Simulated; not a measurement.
## Electronic structure of CH$_{5}$AlClN in real space

Input file:

```
crystal:
  periodic: [false, false, false]
  atoms:
    - {symbol: Al, position_ang: [-0.444513, 0.414099, 0.088233]}
    - {symbol: N, position_ang: [0.504987, 1.422346, -0.997529]}
    - {symbol: C, position_ang: [0.063165, -1.379323, 0.613472]}
    - {symbol: H, position_ang: [1.008331, -1.688057, 0.160414]}
    - {symbol: Cl, position_ang: [-2.222528, 1.279036, 0.815748]}
    - {symbol: H, position_ang: [1.375034, 1.149740, -1.424385]}
    - {symbol: H, position_ang: [0.250825, 2.355529, -1.277270]}
    - {symbol: H, position_ang: [0.168789, -1.451321, 1.699639]}
    - {symbol: H, position_ang: [-0.704090, -2.102050, 0.321678]}
basis:
  gaussian: {orbitals: def2-TZVPP}
hamiltonian: {xc: pbe0, dispersion: d4}
output: {orbitals: {seedname: orbitals}}
```

Run with:

```sh
dft run in.yaml --threads 4 --pin off --events-out ev --progress --plain --max-ram 9574MiB
```

The reactant side of a reaction path; geometry: PBE0-D4/def2-TZVP.

Theory: RKS PBE0-D4/def2-TZVPP.

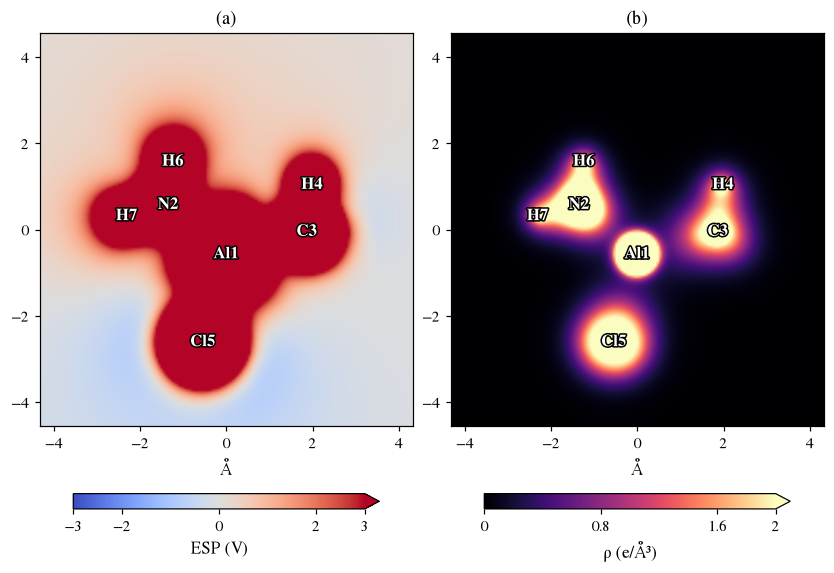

Figure 1. (a) electrostatic potential; (b) total electron density on the plane of atoms H6, N2 and H7.

Q: Describe what can be read from this map.

A:
- The section cuts through Al, N, C, H and Cl sites.
- Al–N (1.76 Å): ρ at the midpoint is about 0.88 e/Å³.
- C–Al (1.94 Å): the density is about 0.74 e/Å³ at the midpoint.
- Al–Cl (2.11 Å): ρ at the midpoint is about 0.72 e/Å³.
- N–H (1.01 Å): ρ is about 2.9 e/Å³ halfway.
- C–H (1.09 Å): the density is about 1.9 e/Å³ at the midpoint.
- In this plane, outside the dense part of the molecule, the potential is most negative (−0.8 V) near Cl5.

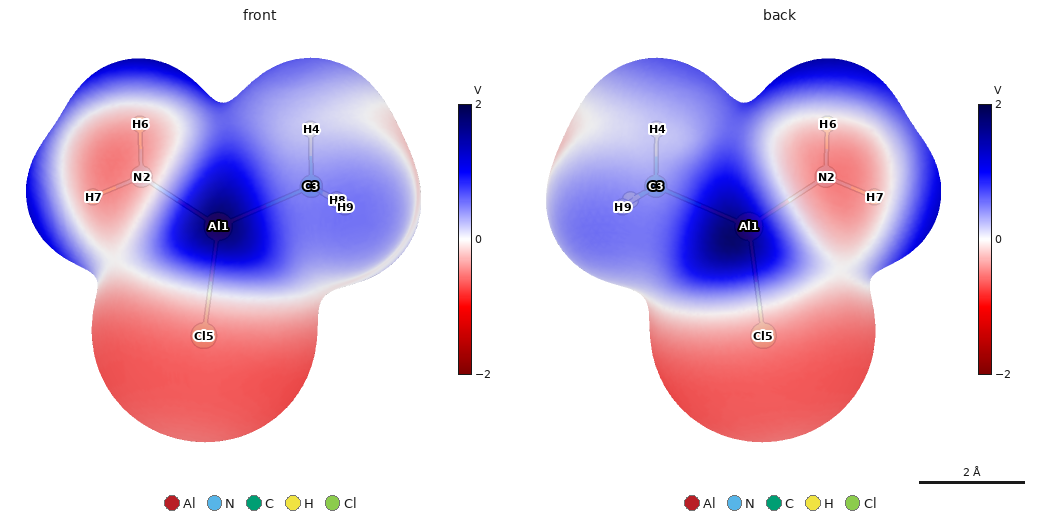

Figure 2. The electrostatic potential painted on the density surface at 0.001 e/bohr³, seen from the front and from behind; the colour scale runs from red (negative) to blue (positive).

Q: Where is the surface potential most negative and most positive?

A: The most negative region (about −0.7 V) lies over Cl5, the most positive (about +1.8 V) over Al1.

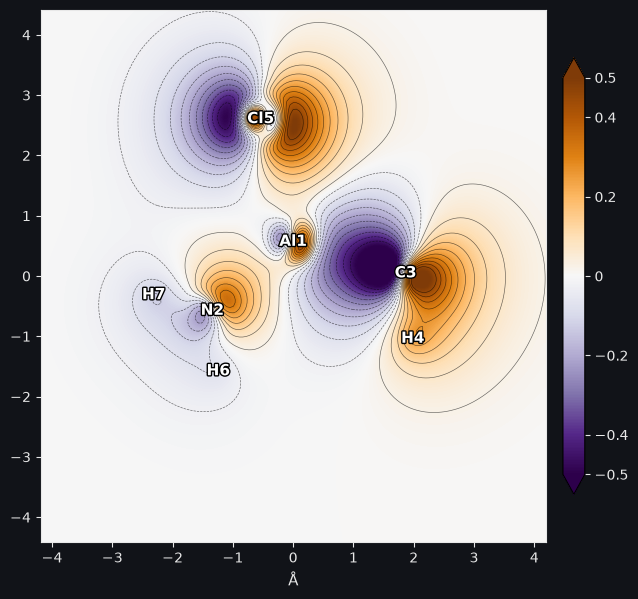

Figure 3. The HOMO−1 on the plane of atoms Al1, N2 and H7 (values in Å⁻³ᐟ²; the overall sign is arbitrary).

Q: Where does this orbital lie, and at what energy?

A: Its weight (Hirshfeld) is mainly on Cl5 (about 35 %), C3 (about 35 %) and Al1 (about 15 %). Its energy is −8.46 eV.

Timing: the PBE0-D4/def2-TZVPP run behind this (9 atoms in its input) took 2 s (wall time) on 4 threads of Arm Neoverse V1. The host was shared, so the time is rough. The program was a development build.
